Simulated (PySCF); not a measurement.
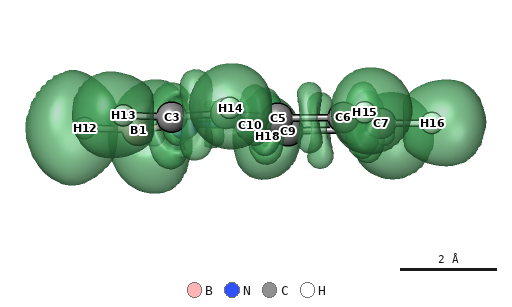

Figure. C8H8BN (SMILES Bn1ccc2ccccc21). Isosurface of the electron localisation function at 0.8 (green), seen from one side. Only the valence region is drawn (cores and ρ < 0.01 e/Å³ removed).

Geometry: GFN2-xTB.

Computed with PBE0/pcSseg-1, SCF density, gas phase, non-relativistic (PySCF).

```csv
atom,x (Å),y (Å),z (Å)
B,2.5079,-1.2252,-0.0378
N,1.5562,-0.1947,0.0225
C,1.8431,1.1611,0.1378
C,0.7186,1.9072,0.1693
C,-0.3880,1.0007,0.0697
C,-1.7665,1.1766,0.0501
C,-2.5687,0.0591,-0.0595
C,-2.0153,-1.2162,-0.1471
C,-0.6462,-1.4108,-0.1283
C,0.1659,-0.2942,-0.0195
H,2.1581,-2.3349,-0.1336
H,3.6405,-0.9384,0.0109
H,2.8672,1.4784,0.1890
H,0.6534,2.9743,0.2531
H,-2.1941,2.1656,0.1186
H,-3.6430,0.1699,-0.0779
H,-2.6707,-2.0703,-0.2323
H,-0.2272,-2.4021,-0.1964
```

Where are the electrons localised?

Answer. The ELF exceeds this value in one region between bonded B–N atoms (shared pairs), eight regions between bonded C–C atoms (shared pairs), two regions between bonded C–N atoms (shared pairs) and eight regions around hydrogen nuclei.

Values along some short contacts:
C–C (1.35 Å): the ELF peaks at about 0.95 between the atoms: localised, covalent bonding. C–N (1.39 Å): the ELF peaks at about 0.95 between the atoms (a covalent bond).

Time and hardware: the PBE0/pcSseg-1 NMR shielding run behind this (18 atoms in its input) needed 35 s of wall time on one thread of Arm Neoverse V2, with a peak memory of 1 GiB. The host was shared, so the time is rough.
